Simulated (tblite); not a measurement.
## C$_{5}$H$_{13}$Si$_{2}$: geometry relaxation (part 1 of 3)

- system: C$_{5}$H$_{13}$Si$_{2}$, multiplicity 2, SMILES C[CH]CC1[SiH2]C[SiH2]1
- method: GFN2-xTB geometry optimisation, gas phase (tblite 0.8.0)

It belongs to a series of runs on one base structure; here: H added to sp2 C.

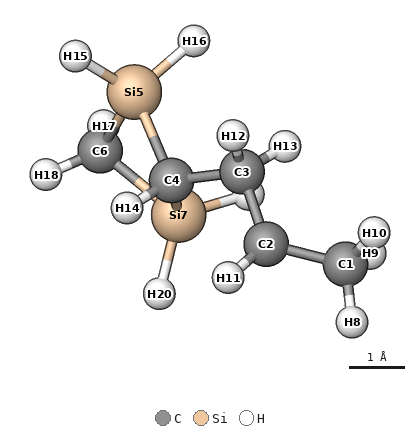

**Figure 1.** The input geometry (ball-and-stick view, seen at a tilt; atoms are numbered from 1 in the order of the input).

Input
```
{"job": {"kind": "relax", "xc": "GFN2-xTB", "basis": "xTB"}, "charge": 0, "multiplicity": 2}
C      3.003200    -0.872400    -0.536500
C      1.908400    -0.687000     0.461600
C      1.025800     0.501000     0.405700
C     -0.396400     0.091200     0.741600
Si    -1.710200     1.498600     0.630200
C     -2.958600     0.191400     0.039400
Si    -1.441200    -0.735300    -0.638000
H      3.421400    -1.871900    -0.454800
H      2.613200    -0.744800    -1.549800
H      3.793600    -0.148400    -0.360600
H      1.929700    -1.298000     1.371300
H      1.382100     1.235200     1.131400
H      1.078700     0.975500    -0.577200
H     -0.502200    -0.433100     1.707600
H     -2.041500     2.111900     1.938700
H     -1.374400     2.501000    -0.410600
H     -3.669200     0.530100    -0.706300
H     -3.462800    -0.333200     0.857000
H     -1.057100    -0.291400    -1.992900
H     -1.547400    -2.209700    -0.494800
```

The first line tells a small driver script what to run in tblite; the rest is the geometry in Å.

Hardware: 1 CPU thread, shared host.

Launch command:
```bash
OMP_NUM_THREADS=1 python <driver script> task.json out
```

Log
```
step      E/eV     max force
  0    -562.24684    1.331
  1    -562.33049    0.663
  2    -562.38531    0.540
  3    -562.40917    0.524
  4    -562.44217    0.337
  5    -562.45047    0.261
  6    -562.45981    0.228
  7    -562.46590    0.169
  8    -562.47119    0.176
  9    -562.47504    0.161
 10    -562.47892    0.154
 11    -562.48271    0.140
 12    -562.48588    0.121
 13    -562.48791    0.104
 14    -562.48948    0.110
 15    -562.49128    0.105
 16    -562.49311    0.109
 17    -562.49452    0.084
 18    -562.49563    0.087
 19    -562.49701    0.096
 20    -562.49921    0.137
 21    -562.50236    0.165
 22    -562.50582    0.156
 23    -562.50887    0.153
 24    -562.51154    0.133
 25    -562.51405    0.103
 26    -562.51643    0.127
 27    -562.51833    0.107
 28    -562.51966    0.070
 29    -562.52070    0.075
 30    -562.52174    0.085
 31    -562.52276    0.086
 32    -562.52367    0.062
 33    -562.52448    0.059
 34    -562.52530    0.067
 35    -562.52612    0.078
 36    -562.52695    0.077
 37    -562.52790    0.083
 38    -562.52911    0.089
 39    -562.53061    0.075
 40    -562.53219    0.096
 41    -562.53369    0.089
 42    -562.53523    0.088
 43    -562.53699    0.093
 44    -562.53890    0.098
 45    -562.54073    0.108
 46    -562.54241    0.094
 47    -562.54409    0.110
 48    -562.54576    0.104
 49    -562.54702    0.090
 50    -562.54688    0.121
 51    -562.54834    0.064
 52    -562.54881    0.044
 53    -562.54975    0.055
 54    -562.55023    0.058
 55    -562.55102    0.078
 56    -562.55164    0.072
 57    -562.55252    0.054
 58    -562.55328    0.063
 59    -562.55412    0.068
 60    -562.55521    0.089
 61    -562.55649    0.097
 62    -562.55770    0.068
 63    -562.55868    0.064
 64    -562.55949    0.058
 65    -562.55993    0.122
 66    -562.56093    0.074
 67    -562.56162    0.048
 68    -562.56257    0.053
 69    -562.56295    0.057
 70    -562.56381    0.053
 71    -562.56458    0.059
 72    -562.56547    0.056
 73    -562.56618    0.056
 74    -562.56679    0.054
 75    -562.56734    0.051
 76    -562.56787    0.044
 77    -562.56836    0.049
 78    -562.56867    0.033
 79    -562.56884    0.030
 80    -562.56897    0.024
 81    -562.56910    0.029
 82    -562.56926    0.021
 83    -562.56934    0.022
 84    -562.56944    0.028
 85    -562.56958    0.031
 86    -562.56976    0.028
 87    -562.56991    0.024
 88    -562.57001    0.020
 89    -562.57008    0.016
 90    -562.57014    0.021
 91    -562.57021    0.024
 92    -562.57028    0.019
 93    -562.57033    0.015
 94    -562.57039    0.018
 95    -562.57045    0.018
 96    -562.57053    0.020
 97    -562.57059    0.017
 98    -562.57065    0.020
 99    -562.57074    0.022
100    -562.57090    0.042
101    -562.57120    0.065
102    -562.57167    0.074
103    -562.57217    0.054
104    -562.57254    0.042
105    -562.57278    0.038
106    -562.57304    0.040
107    -562.57351    0.059
108    -562.57418    0.069
109    -562.57483    0.084
110    -562.57525    0.060
111    -562.57566    0.040
112    -562.57581    0.069
113    -562.57607    0.027
114    -562.57626    0.019
115    -562.57640    0.020
116    -562.57645    0.019
117    -562.57659    0.020
118    -562.57673    0.023
119    -562.57693    0.028
120    -562.57710    0.024
121    -562.57724    0.026
122    -562.57736    0.023
123    -562.57748    0.021
124    -562.57758    0.022
125    -562.57766    0.017
126    -562.57771    0.016
127    -562.57776    0.019
128    -562.57783    0.021
129    -562.57791    0.015
130    -562.57796    0.013
131    -562.57800    0.013
132    -562.57804    0.016
133    -562.57809    0.017
134    -562.57817    0.027
135    -562.57830    0.033
136    -562.57852    0.043
137    -562.57881    0.042
138    -562.57911    0.043
139    -562.57934    0.049
140    -562.57942    0.068
141    -562.57987    0.050
142    -562.58027    0.052
143    -562.58075    0.048
144    -562.58127    0.063
145    -562.58181    0.065
146    -562.58215    0.086
147    -562.58275    0.057
148    -562.58338    0.034
149    -562.58415    0.054
150    -562.58456    0.064
151    -562.58490    0.049
152    -562.58519    0.065
153    -562.58548    0.044
154    -562.58575    0.055
155    -562.58604    0.039
156    -562.58623    0.060
157    -562.58638    0.028
158    -562.58652    0.032
159    -562.58685    0.051
160    -562.58722    0.034
161    -562.58762    0.047
162    -562.58763    0.070
163    -562.58799    0.045
164    -562.58811    0.035
165    -562.58831    0.033
166    -562.58848    0.025
167    -562.58858    0.034
168    -562.58872    0.026
169    -562.58890    0.037
170    -562.58910    0.038
171    -562.58928    0.039
172    -562.58945    0.028
173    -562.58955    0.020
174    -562.58940    0.074
175    -562.58963    0.018
176    -562.58966    0.011
177    -562.58970    0.009
```

Trajectory as extended XYZ (Å, eV, eV/Å), 24 of the 178 frames kept, from step=0 to step=177
```
20
Properties=species:S:1:pos:R:3:forces:R:3 step=0 energy=-562.24684
C     3.0032   -0.8724   -0.5365   -0.6390  -0.3420   0.2330
C     1.9084   -0.6870    0.4616    0.4930  -0.2510   0.0370
C     1.0258    0.5010    0.4057    0.3490  -0.6800   0.3240
C    -0.3964    0.0912    0.7416   -0.7880   0.6670  -0.3510
Si   -1.7102    1.4986    0.6302   -0.1030   0.6070   0.9150
C    -2.9586    0.1914    0.0394    0.1180   0.1830  -0.2460
Si   -1.4412   -0.7353   -0.6380    0.1540  -1.3210   0.0440
H     3.4214   -1.8719   -0.4548    0.1010  -0.0180  -0.0100
H     2.6132   -0.7448   -1.5498    0.1330   0.1190   0.0590
H     3.7936   -0.1484   -0.3606    0.2360   0.1700  -0.1250
H     1.9297   -1.2980    1.3713   -0.1150   0.3910  -0.5020
H     1.3821    1.2352    1.1314   -0.0440   0.2890   0.2500
H     1.0787    0.9755   -0.5772   -0.0630  -0.1050   0.0270
H    -0.5022   -0.4331    1.7076    0.3610   0.1930  -0.4710
H    -2.0415    2.1119    1.9387    0.0750   0.0650  -0.3090
H    -1.3744    2.5010   -0.4106   -0.1110  -0.2180   0.3020
H    -3.6692    0.5301   -0.7063   -0.2190  -0.1230   0.1850
H    -3.4628   -0.3332    0.8570    0.0620   0.2230  -0.3800
H    -1.0571   -0.2914   -1.9929   -0.0690  -0.1310   0.2510
H    -1.5474   -2.2097   -0.4948    0.0680   0.2810  -0.2320
20
Properties=species:S:1:pos:R:3:forces:R:3 step=8 energy=-562.47119
C     2.9980   -0.8868   -0.5319    0.0060  -0.0080  -0.0090
C     1.9254   -0.6859    0.4689    0.0810   0.0360  -0.0330
C     1.0381    0.4946    0.4124   -0.0100  -0.0800   0.0070
C    -0.4209    0.1382    0.6977   -0.1030   0.0310   0.0370
Si   -1.7431    1.5365    0.7008    0.0450   0.0660   0.0110
C    -2.9369    0.2158    0.0015    0.0330  -0.0190   0.0440
Si   -1.4424   -0.8169   -0.6167   -0.0170  -0.0470  -0.0490
H     3.4344   -1.8816   -0.4597   -0.0390   0.0200  -0.0030
H     2.6232   -0.7337   -1.5473   -0.0140  -0.0290   0.0450
H     3.8100   -0.1585   -0.3924   -0.0090  -0.0280   0.0060
H     1.9149   -1.2993    1.3574   -0.0330   0.0530  -0.0890
H     1.3522    1.2407    1.1626   -0.0120   0.0140  -0.0550
H     1.1036    0.9613   -0.5742    0.0720   0.0430   0.0720
H    -0.4621   -0.4005    1.6474    0.0360  -0.0040   0.0420
H    -2.0561    2.1900    1.9809    0.0130  -0.0410  -0.1380
H    -1.3994    2.5079   -0.3485   -0.0650   0.0550   0.1540
H    -3.6977    0.5235   -0.7089    0.0750   0.0100  -0.0260
H    -3.4492   -0.3015    0.8077   -0.0830  -0.0210   0.0220
H    -1.0637   -0.3540   -1.9562    0.0090  -0.1390  -0.0200
H    -1.5336   -2.2790   -0.5387    0.0160   0.0890  -0.0170
20
Properties=species:S:1:pos:R:3:forces:R:3 step=15 energy=-562.49128
C     3.0023   -0.8882   -0.5362   -0.0350  -0.0110   0.0030
C     1.9364   -0.6702    0.4670    0.0340  -0.0300   0.0020
C     1.0385    0.4991    0.4112    0.0810   0.0030  -0.0060
C    -0.4197    0.1386    0.6941   -0.0330   0.0440   0.0100
Si   -1.7445    1.5346    0.7103    0.0340   0.0890   0.0350
C    -2.9327    0.2124    0.0082    0.0070  -0.0220  -0.0310
Si   -1.4449   -0.8278   -0.6109    0.0420  -0.0880  -0.0390
H     3.4245   -1.8891   -0.4596   -0.0320   0.0380  -0.0030
H     2.6167   -0.7402   -1.5478    0.0270  -0.0050   0.0110
H     3.8235   -0.1694   -0.4036   -0.0160  -0.0290  -0.0220
H     1.8990   -1.3014    1.3387   -0.0090  -0.0120  -0.0020
H     1.3385    1.2457    1.1626    0.0360   0.0460   0.0620
H     1.1285    0.9795   -0.5635   -0.0470   0.0440  -0.0690
H    -0.4473   -0.3927    1.6494   -0.0070  -0.0200   0.0100
H    -2.0658    2.2064    1.9727   -0.0110  -0.0760   0.0230
H    -1.4294    2.5649   -0.2849   -0.0110   0.0090   0.0050
H    -3.6661    0.5300   -0.7231   -0.0150   0.0370  -0.0650
H    -3.4788   -0.2965    0.7978   -0.0250  -0.0190   0.0170
H    -1.0580   -0.4364   -1.9699   -0.0030  -0.0150  -0.0110
H    -1.5260   -2.2888   -0.5494   -0.0160   0.0170   0.0700
20
Properties=species:S:1:pos:R:3:forces:R:3 step=23 energy=-562.50887
C     2.9912   -0.8961   -0.5471    0.0160   0.0060  -0.0340
C     1.9457   -0.6384    0.4657   -0.0420  -0.0960  -0.0690
C     1.0523    0.5356    0.4160    0.0530  -0.0190  -0.0230
C    -0.4091    0.1670    0.6892    0.0310  -0.0760  -0.0490
Si   -1.7503    1.5468    0.7245   -0.0110  -0.0500   0.0310
C    -2.9113    0.2198   -0.0233    0.0080   0.0000  -0.0440
Si   -1.4235   -0.8508   -0.6020    0.0270   0.0060   0.0340
H     3.3876   -1.9056   -0.4632   -0.0160  -0.0040   0.0200
H     2.6138   -0.7524   -1.5610   -0.0630   0.0160  -0.0260
H     3.8310   -0.2000   -0.4328    0.0500   0.0250   0.0060
H     1.8682   -1.3059    1.3067   -0.0230   0.0270   0.0370
H     1.3697    1.2709    1.1736   -0.0860   0.0330   0.0390
H     1.1295    1.0302   -0.5540    0.0420  -0.0010  -0.0450
H    -0.4375   -0.3806    1.6369    0.0070   0.0530   0.0330
H    -2.0979    2.1176    2.0295   -0.0040  -0.0200  -0.0040
H    -1.4722    2.6400   -0.2148    0.0080  -0.0400   0.0350
H    -3.6039    0.5556   -0.7878   -0.0270  -0.0140  -0.0180
H    -3.5010   -0.2831    0.7412   -0.0030   0.0280  -0.0500
H    -1.0520   -0.5499   -1.9927    0.0070  -0.0200   0.0960
H    -1.5353   -2.3101   -0.4416    0.0270   0.1480   0.0300
20
Properties=species:S:1:pos:R:3:forces:R:3 step=31 energy=-562.52276
C     2.9776   -0.9041   -0.5667   -0.0010  -0.0010  -0.0210
C     1.9374   -0.6268    0.4457    0.0050  -0.0090   0.0090
C     1.0661    0.5627    0.4073   -0.0140  -0.0080   0.0080
C    -0.3935    0.1891    0.6854   -0.0250  -0.0760  -0.0310
Si   -1.7586    1.5389    0.7463   -0.0600  -0.0090  -0.0060
C    -2.8971    0.2338   -0.0703    0.0020  -0.0110  -0.0010
Si   -1.4012   -0.8560   -0.5791   -0.0140  -0.0320   0.0080
H     3.3520   -1.9207   -0.4744   -0.0120  -0.0240  -0.0190
H     2.5949   -0.7566   -1.5783   -0.0280   0.0020  -0.0320
H     3.8355   -0.2282   -0.4607    0.0050   0.0370   0.0190
H     1.8373   -1.2935    1.2847    0.0150  -0.0070   0.0310
H     1.3632    1.2858    1.1842    0.0460   0.0250  -0.0060
H     1.1580    1.0691   -0.5563   -0.0210  -0.0080  -0.0030
H    -0.4100   -0.3454    1.6411    0.0270   0.0080   0.0160
H    -2.1295    2.0163    2.0792   -0.0210   0.0250   0.0330
H    -1.5013    2.6822   -0.1276    0.0390   0.0400  -0.0220
H    -3.5518    0.5755   -0.8662    0.0210   0.0130   0.0030
H    -3.5285   -0.2640    0.6619   -0.0310   0.0030  -0.0230
H    -1.0263   -0.6554   -1.9815    0.0450   0.0150   0.0370
H    -1.5293   -2.2920   -0.3114    0.0220   0.0170   0.0000
20
Properties=species:S:1:pos:R:3:forces:R:3 step=38 energy=-562.52911
C     2.9638   -0.9059   -0.5830   -0.0370  -0.0030   0.0190
C     1.9320   -0.6312    0.4390   -0.0520   0.0370   0.0170
C     1.0654    0.5628    0.4042   -0.0480   0.0460  -0.0030
C    -0.3947    0.1918    0.6965    0.0210  -0.0330   0.0170
Si   -1.7698    1.5367    0.7559   -0.0150  -0.0650   0.0000
C    -2.9004    0.2331   -0.0907    0.0310   0.0710   0.0220
Si   -1.3966   -0.8658   -0.5618    0.0380   0.0340   0.0730
H     3.3304   -1.9261   -0.5021    0.0310  -0.0140  -0.0050
H     2.5730   -0.7525   -1.5909   -0.0020   0.0350  -0.0070
H     3.8204   -0.2286   -0.4669    0.0080  -0.0200  -0.0410
H     1.8467   -1.2837    1.2915    0.0320  -0.0100  -0.0050
H     1.3757    1.2923    1.1711    0.0170  -0.0150   0.0090
H     1.1502    1.0667   -0.5606   -0.0210  -0.0230  -0.0420
H    -0.3855   -0.3312    1.6581   -0.0560  -0.0140   0.0170
H    -2.1559    1.9895    2.0968   -0.0170   0.0130  -0.0320
H    -1.4835    2.6973   -0.0926   -0.0110  -0.0220   0.0140
H    -3.5223    0.5929   -0.9062    0.0440  -0.0160   0.0000
H    -3.5708   -0.2581    0.6133    0.0450   0.0320  -0.0340
H    -0.9719   -0.6762   -1.9506    0.0030  -0.0080   0.0100
H    -1.5114   -2.2931   -0.2577   -0.0110  -0.0240  -0.0260
```

The GFN2-xTB geometry optimisation behind this (20 atoms in its input) took 1.6 s (wall time) on one thread of Arm Neoverse V1, with a peak memory of 0.18 GiB. The machine was shared with other jobs.
